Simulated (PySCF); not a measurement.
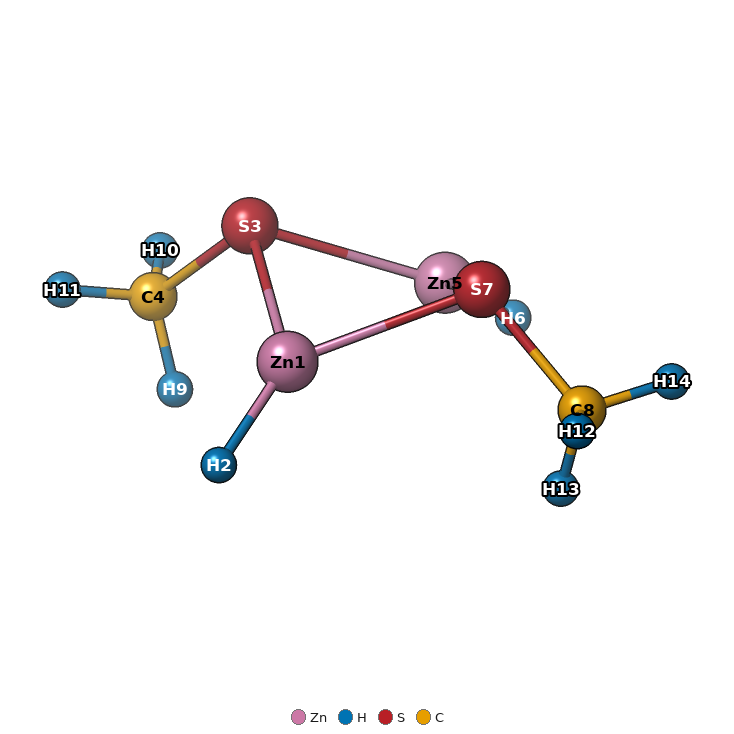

Atoms fade into the background with distance from the viewer. Computed geometry: PBE0-D3(BJ)/def2-SVP optimisation. No frequency run is at hand to confirm it as a minimum.

> How is the 4-membered ring Zn1–S3–Zn5–S7 puckered?

It is puckered (butterfly). The Cremer–Pople amplitude Q is 0.79 Å.

> Give the torsion angles round the ring, beginning with the bond from its second to its third atom.

−37°, 37°, −37°, 37°.

Run time: the PBE0-D3(BJ)/def2-SVP geometry optimisation behind this (14 atoms in its input) took 3.6 min on one thread of Arm Neoverse V2, with a peak memory of 0.77 GiB. The host was shared, so the time is rough.
